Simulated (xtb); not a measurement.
**Geometry relaxation, with input and output: CH6NSi (part 1 of 3)**

- system: CH6NSi, multiplicity 2, SMILES CN[SiH2]
- method: GFN2-xTB (xtb 6.7.1)

The geometry comes from this level: PBE0-D4/def2-TZVP.

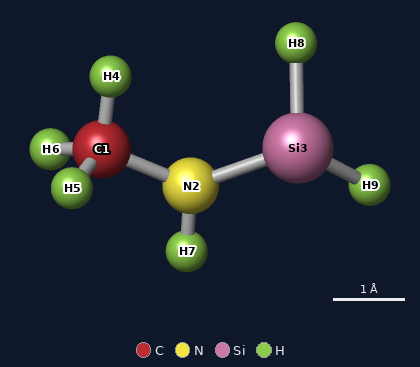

Figure 1. The structure as given in the input (ball-and-stick view, seen at a tilt; atoms are numbered from 1 in the order of the input).

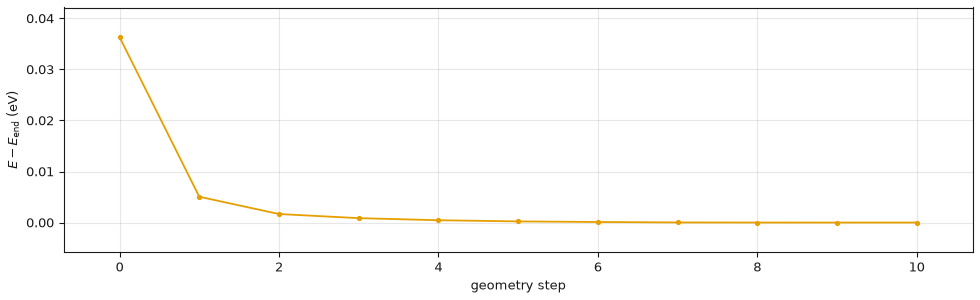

Figure 2. Progress of the relaxation, step by step (steps are counted from 0).

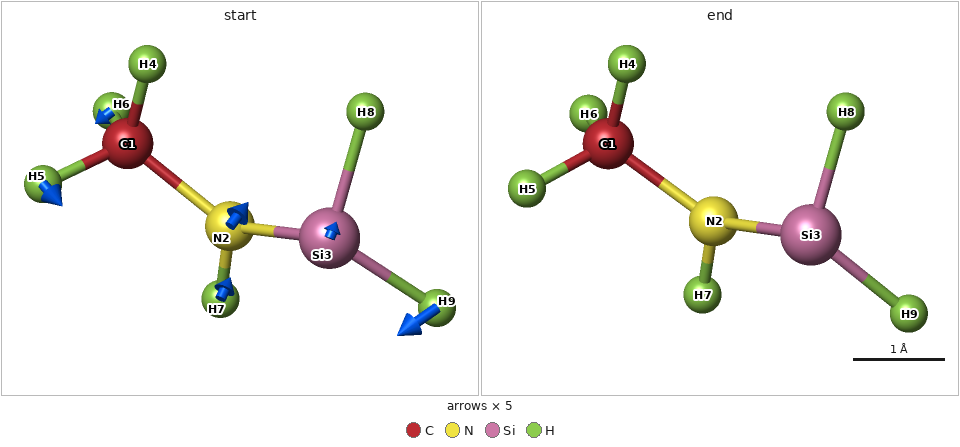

Figure 3. Before (left) and after (right) the relaxation, at one scale (ball-and-stick view, seen at a tilt). The blue arrows give the displacements, magnified 5 times. The largest move after the best rigid fit is that of H9, 0.11 Å. Largest moves by element: H 0.11 Å, N 0.07 Å, Si 0.04 Å, C 0.01 Å. Among the contacts that change: Si3–H8 1.496 → 1.459 Å, Si3–H9 1.494 → 1.457 Å, C1–N2 1.445 → 1.438 Å, N2–Si3 1.721 → 1.728 Å. Among the angles that change: H8–Si3–H9 110.8° → 116.1°. After 10 geometry steps the energy has fallen by 0.036 eV. (Atoms are counted from 1 in the order of the input.)

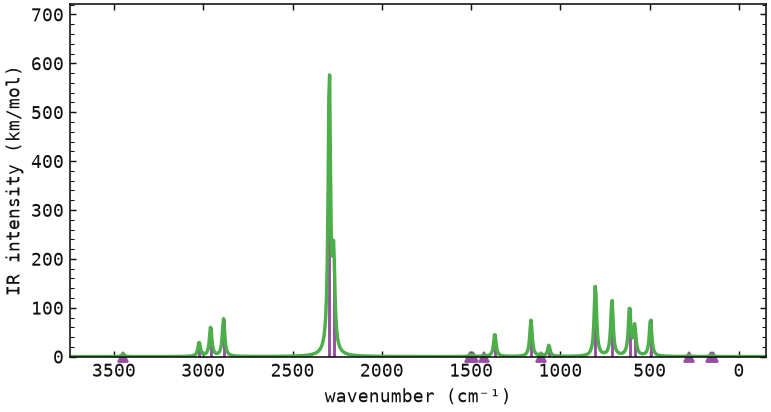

Figure 4. Harmonic infrared spectrum, unscaled: sticks (degenerate modes added up, dark ones marked on the axis) with a Lorentzian envelope of 16 cm⁻¹ full width, scaled to the tallest stick. 21 modes from 144 to 3448 cm⁻¹, none imaginary. The strongest line is at 2294 cm⁻¹ (576 km/mol).

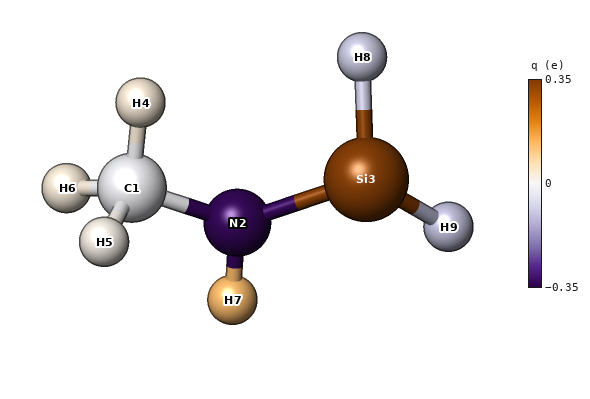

Figure 5. Mulliken charges, as the colour of each atom (ball-and-stick view, seen at a tilt; atoms are numbered from 1 in the order of the input). By element: C −0.01, N −0.33, Si +0.34 and H −0.10 to +0.13 e.

These pictures come from the run below.

Input file (start.xyz):
```
9

C     -0.45680000     0.54320000    -0.98580000
N      0.35100000     0.37430000     0.20070000
Si     0.66830000    -1.14020000     0.95440000
H     -1.19980000    -0.25590000    -1.03640000
H      0.12580000     0.51390000    -1.91460000
H     -1.00040000     1.49220000    -0.95480000
H      1.01670000     1.11790000     0.34580000
H     -0.64050000    -1.85580000     1.06600000
H      1.22420000    -0.83600000     2.30760000
```

File input.inp:
```
$chrg 0
$spin 1
$end
```

Launch command:
```bash
xtb start.xyz --input input.inp --gfn 2 --ohess vtight > run.log 2> xtb.err
```

Log:
```
* xtb version 6.7.1
   ID    Z sym.   atoms
    1    6 C      1
    2    7 N      2
    3   14 Si     3
    4    1 H      4-9

           -------------------------------------------------
          |                Calculation Setup                |
           -------------------------------------------------

          program call               : xtb start.xyz --input input.inp --gfn 2 --ohess vtight
          coordinate file            : start.xyz
          omp threads                :                     1

           -------------------------------------------------
          |                 G F N 2 - x T B                 |
           -------------------------------------------------

      * Hamiltonian:
        H0-scaling (s, p, d)           1.850000    2.230000    2.230000
        zeta-weighting                 0.500000
      * Dispersion:
        s8                             2.700000
        a1                             0.520000
        a2                             5.000000
        s9                             5.000000
      * Repulsion:
        kExp                           1.500000    1.000000
        rExp                           1.000000
      * Coulomb:
        alpha                          2.000000
        third order                    shell-resolved
        anisotropic                    true
        a3                             3.000000
        a5                             4.000000
        cn-shift                       1.200000
        cn-exp                         4.000000
        max-rad                        5.000000

          ...................................................
          :                      SETUP                      :
          :.................................................:
          :  # basis functions                  24          :
          :  # atomic orbitals                  23          :
          :  # shells                           13          :
          :  # electrons                        19          :
          :  max. iterations                   250          :
          :  Hamiltonian                  GFN2-xTB          :
          :  restarted?                      false          :
          :  GBSA solvation                  false          :
          :  PC potential                    false          :
          :  electronic temp.          300.0000000     K    :
          :  accuracy                    1.0000000          :
          :  -> integral cutoff          0.2500000E+02      :
          :  -> integral neglect         0.1000000E-07      :
          :  -> SCF convergence          0.1000000E-05 Eh   :
          :  -> wf. convergence          0.1000000E-03 e    :
          :  Broyden damping             0.4000000          :
          :  net charge                          0          :
          :  unpaired electrons                  1          :
          ...................................................

 iter      E             dE          RMSdq      gap      omega  full diag
   1     -9.8765997 -0.987660E+01  0.387E+00    2.81       0.0  T
   2     -9.9037468 -0.271471E-01  0.301E+00    2.88       1.0  T
   3     -9.9064413 -0.269455E-02  0.175E+00    2.90       1.0  T
   4     -9.9066009 -0.159597E-03  0.783E-01    2.99       1.0  T
   5     -9.9067465 -0.145521E-03  0.387E-01    3.01       1.0  T
   6     -9.9067845 -0.379939E-04  0.716E-02    3.01       1.0  T
   7     -9.9067848 -0.292652E-06  0.237E-02    3.01       1.4  T
   8     -9.9067853 -0.545405E-06  0.596E-03    3.02       5.6  T
   9     -9.9067853 -0.630908E-08  0.228E-03    3.02      14.6  T
  10     -9.9067853 -0.545971E-08  0.663E-04    3.01      50.3  T
  11     -9.9067853 -0.472102E-10  0.230E-04    3.01     145.0  T

   *** convergence criteria satisfied after 11 iterations ***

         #    Occupation            Energy/Eh            Energy/eV
      -------------------------------------------------------------
         1        2.0000           -0.6796865             -18.4952
       ...           ...                  ...                  ...
         4        2.0000           -0.5162417             -14.0477
         5        2.0000           -0.4965313             -13.5113
         6        2.0000           -0.4736059             -12.8875
         7        2.0000           -0.4262415             -11.5986
         8        2.0000           -0.4060338             -11.0487
         9        2.0000           -0.3738625             -10.1733
        10        1.0000           -0.2653459              -7.2204 (HOMO)
        11                         -0.1545494              -4.2055 (LUMO)
        12                         -0.1481908              -4.0325
        13                         -0.0926723              -2.5217
        14                         -0.0377413              -1.0270
        15                         -0.0108750              -0.2959
       ...                                ...                  ...
        23                          0.6632183              18.0471
      -------------------------------------------------------------
                  HL-Gap            0.1107965 Eh            3.0149 eV
             Fermi-level           -0.2647759 Eh           -7.2049 eV

 SCC (total)                   0 d,  0 h,  0 min,  0.003 sec
 SCC setup                      ...        0 min,  0.000 sec (  1.731%)
 Dispersion                     ...        0 min,  0.000 sec (  0.877%)
 classical contributions        ...        0 min,  0.000 sec (  0.369%)
 integral evaluation            ...        0 min,  0.000 sec ( 14.754%)
 iterations                     ...        0 min,  0.002 sec ( 50.728%)
 molecular gradient             ...        0 min,  0.001 sec ( 28.394%)
 printout                       ...        0 min,  0.000 sec (  2.886%)

         :::::::::::::::::::::::::::::::::::::::::::::::::::::
         ::                     SUMMARY                     ::
         :::::::::::::::::::::::::::::::::::::::::::::::::::::
         :: total energy              -9.796613888084 Eh    ::
         :: gradient norm              0.023826493057 Eh/a0 ::
         :: HOMO-LUMO gap              3.014925429806 eV    ::
         ::.................................................::
         :: SCC energy                -9.906784286395 Eh    ::
         :: -> isotropic ES            0.015293962359 Eh    ::
         :: -> anisotropic ES          0.002090227503 Eh    ::
         :: -> anisotropic XC          0.006690264989 Eh    ::
         :: -> dispersion             -0.004409928976 Eh    ::
         :: repulsion energy           0.110170398310 Eh    ::
         :: add. restraining           0.000000000000 Eh    ::
         :: total charge               0.000000000000 e     ::
         :::::::::::::::::::::::::::::::::::::::::::::::::::::

      -----------------------------------------------------------
     |                   =====================                   |
     |                        A N C O P T                        |
     |                   =====================                   |
     |               Approximate Normal Coordinate               |
     |                Rational Function Optimizer                |
      -----------------------------------------------------------
      -----------------------------------------------------------
     |                   =====================                   |
     |                        A N C O P T                        |
     |                   =====================                   |
     |               Approximate Normal Coordinate               |
     |                Rational Function Optimizer                |
      -----------------------------------------------------------

          ...................................................
          :                      SETUP                      :
          :.................................................:
          :   optimization level         verytight          :
          :   max. optcycles                   200          :
          :   ANC micro-cycles                  20          :
          :   degrees of freedom                21          :
          :.................................................:
          :   RF solver                   davidson          :
          :   write xtbopt.log                true          :
          :   linear?                        false          :
          :   energy convergence         0.1000000E-06 Eh   :
          :   grad. convergence          0.2000000E-03 Eh/α :
          :   maxmium RF displ.          1.0000000          :
          :   Hlow (freq-cutoff)         0.1000000E-01      :
          :   Hmax (freq-cutoff)         5.0000000          :
          :   S6 in model hess.         20.0000000          :
          ...................................................

generating ANC from exact Hessian ...
Using Lindh-Hessian (1995)
 Shifting diagonal of input Hessian by    6.5898470065276667E-003
 Lowest  eigenvalues of input Hessian
    0.000000    0.000000    0.000000    0.000000    0.000000    0.000000
    0.010000    0.016259    0.018765    0.026036    0.034048    0.043917
    0.054434    0.086686    0.112349    0.121603    0.154282    0.160964
 Highest eigenvalues
    0.555929    0.824838    1.102814    1.110214    1.438197    1.586186

........................................................................
.............................. CYCLE    1 ..............................
........................................................................

 iter      E             dE          RMSdq      gap      omega  full diag
   1     -9.9067853 -0.990679E+01  0.760E-05    3.01       0.0  T
   2     -9.9067853 -0.138147E-10  0.342E-05    3.01     974.1  T
   3     -9.9067853 -0.210854E-11  0.251E-05    3.01    1326.3  T
     SCC iter.                  ...        0 min,  0.001 sec
     gradient                   ...        0 min,  0.001 sec
 * total energy  :    -9.7966139 Eh     change       -0.7287682E-10 Eh
   gradient norm :     0.0238264 Eh/α   predicted     0.0000000E+00 (-100.00%)
   displ. norm   :     0.1394526 α      lambda       -0.1834447E-02
   maximum displ.:     0.0964927 α      in ANC's #4, #2, #14, ...

........................................................................
.............................. CYCLE    2 ..............................
........................................................................

 iter      E             dE          RMSdq      gap      omega  full diag
   1     -9.9119226 -0.991192E+01  0.477E-01    2.92       0.0  T
   2     -9.9119362 -0.136161E-04  0.321E-01    2.92       1.0  T
   3     -9.9119374 -0.118345E-05  0.551E-02    2.91       1.0  T
   4     -9.9119406 -0.327473E-05  0.320E-02    2.91       1.0  T
   5     -9.9119411 -0.512512E-06  0.712E-03    2.91       4.7  T
   6     -9.9119411  0.159728E-08  0.387E-03    2.91       8.6  T
   7     -9.9119411 -0.102837E-07  0.132E-03    2.91      25.3  T
   8     -9.9119411 -0.501426E-09  0.617E-04    2.91      54.0  T
   9     -9.9119411 -0.110919E-09  0.120E-04    2.91     277.0  T
     SCC iter.                  ...        0 min,  0.001 sec
     gradient                   ...        0 min,  0.001 sec
 * total energy  :    -9.7977627 Eh     change       -0.1148779E-02 Eh
   gradient norm :     0.0080352 Eh/α   predicted    -0.9350625E-03 ( -18.60%)
   displ. norm   :     0.0647594 α      lambda       -0.3226504E-03
   maximum displ.:     0.0336472 α      in ANC's #5, #7, #14, ...

........................................................................
.............................. CYCLE    3 ..............................
........................................................................
```

The xtb run behind this (9 atoms in its input) needed 0.18 s of wall time on one thread of Intel Xeon Platinum 8375C (Ice Lake). The host was shared with other jobs, which can slow a run.
